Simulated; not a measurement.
**PdRu4: what a guessed cell relaxes into**

The task: take a trial cell of PdRu4 to zero force and stress.

Computed with an electronic-structure code (DFT PBE, scalar-relativistic, plane waves, PAW, unless a step's input says otherwise).

1 further run of the same task is left out (it didn't finish).

### Step 1. The starting structure

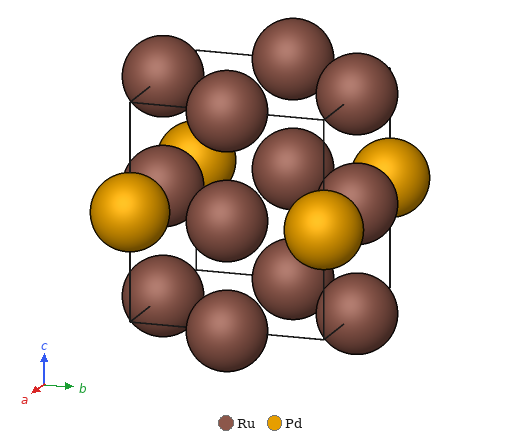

Start, viewed slightly off an axis; ruthenium brown, palladium amber. Atoms on the faces are drawn again on the opposite ones.

Coordinates:

```
Ru Pd
1.0
     3.89117    0.00000    0.00000
     0.00000    3.89117    0.00000
     0.00000    0.00000    4.33279
Ru Pd
4 1
Direct
  0.50000 0.00000 0.50000
  0.00000 0.50000 0.50000
  0.50000 0.00000 0.00000
  0.00000 0.50000 0.00000
  0.00000 0.00000 0.50000
```

A structure generator made this guess: random cell by space group and Wyckoff sites (P4/mmm, No. 123). Its size is a rough estimate.

### Step 2. Probe: one point on a coarse mesh

input.yaml reads:

```yaml
crystal:
  lattice:
    - [3.89117128, 0.0, 0.0]
    - [0.0, 3.89117128, 0.0]
    - [0.0, 0.0, 4.33278682]
  atoms:
    - { symbol: Ru, position: [0.5, 0.0, 0.5] }
    - { symbol: Ru, position: [0.0, 0.5, 0.5] }
    - { symbol: Ru, position: [0.5, 0.0, 0.0] }
    - { symbol: Ru, position: [0.0, 0.5, 0.0] }
    - { symbol: Pd, position: [0.0, 0.0, 0.5] }
basis:
  ecutwfc: 420
kpoints:
  mp_grid: { grid: [4, 4, 4] }
hamiltonian:
  xc: pbe
scf:
  occupations: { method: gaussian, width: 0.1 }
  lower_state_search: "off"
output:
  forces: true
  stress: true
  eigenvalues: true
```

Command:

```bash
dft run input.yaml --threads 1 --pin off --max-ram 2560MiB --backend cpu --events-out ev --progress --plain --runs-dir out
```

What it wrote (excerpt; [...] marks lines left out):

```text
Warning: RAYON_NUM_THREADS=1 ignored (pool sized by the plan → 1); use --threads N
[...]
Pseudopotentials: kind: paw
Pseudopotential: Ru, paw, valence charge 16, recommended cutoff 420 eV (normal), Ru.paw
Pseudopotential: Pd, paw, valence charge 18, recommended cutoff 420 eV (normal), Pd.paw
Functional definition: PBE
[...]
Crystal: 5 atoms, lattice volume = 65.604 Å³
Basis set: ecut = 420 eV, 1311 PW (Γ), exchange–correlation on 54×54×60 points (8 copies of the dense FFT grid, shifted against one another)
Bands: 50, of which v1, the nominal top of the filled ones, is band 41 counted from 1 (40 counted from 0)
Symmetry: 16 space group operations
Space group: P4/mmm (ITA 123), of the structure as read, at distance tolerance 4.0e-5 Å
[...]
SCF converged after 8 iterations
Free energy (F): -30464.011706 eV
[...]
E sigma→0 (E₀):  -30463.996640 eV
Entropy (-TS):   -0.030132 eV (-6.026 meV/atom)
Fermi energy:    24.980952 eV
[...]
--- Forces (eV/Å), atoms counted from 1 ---
  atom   1  Ru     0.00000000    -0.00000000    -0.00000000
  atom   2  Ru     0.00000000    -0.00000000     0.00000000
  atom   3  Ru    -0.00000000    -0.00000000    -0.00000000
  atom   4  Ru    -0.00000000     0.00000000    -0.00000000
  atom   5  Pd     0.00000000     0.00000000     0.00000000
[...]
--- Stress (GPa, compression-positive) ---
      192.432820      -0.000000      -0.000000
       -0.000000     192.432820       0.000000
       -0.000000       0.000000     113.915616
  P = ⅓ Tr σ = 166.2604 GPa (1662.604 kbar)
--- Band table (eV; the first three rows and the last of 18) ---
[...]
```

It took 7.6 s on 1 thread of AMD EPYC (Zen 3), shared host; peak memory 0.37 GiB.

From the probe: pressure 166.3 GPa, largest force 0.00 eV/Å, gap on this mesh none (metal). A guess like this is first relaxed loosely on the coarse mesh.

(Continued in part 2 of 3.)
